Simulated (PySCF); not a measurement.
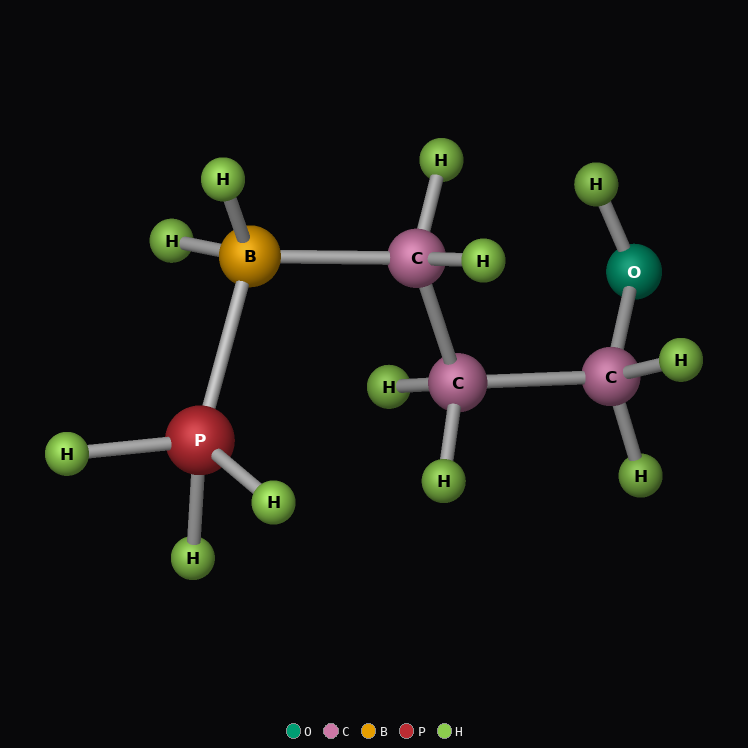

Computed geometry: GFN2-xTB optimisation. No frequency run is at hand to confirm it as a minimum. Level of theory: CAM-B3LYP/def2-SVPD, gas phase (PySCF 2.14.0). Excitations: vertical, linear response.

Computed properties:

The species is C₃H₁₂BOP (`OCCC[BH2-][PH3+]`).
- dipole moment: 4.97 D
- HOMO energy (Kohn–Sham orbital): −8.97 eV
- LUMO energy (Kohn–Sham orbital): 0.75 eV
- HOMO–LUMO gap: 9.72 eV
- mean static polarisability: 85.2 bohr³
- lowest vertical singlet excitation: 7.04 eV
- its oscillator strength: 0.002
- brightest of the 8 lowest singlets: 7.97 eV
- its oscillator strength: 0.02

The geometry is semi-empirical. Around B, P such bond lengths and angles can be off by a tenth of an ångström or more and by several degrees, and values that hang on the shape move with them.

The TDDFT CAM-B3LYP/def2-SVPD run behind this (18 atoms in its input) took 1.7 min (wall time) on one thread of Arm Neoverse N1, with a peak memory of 1 GiB. The host was shared, so the time is rough.
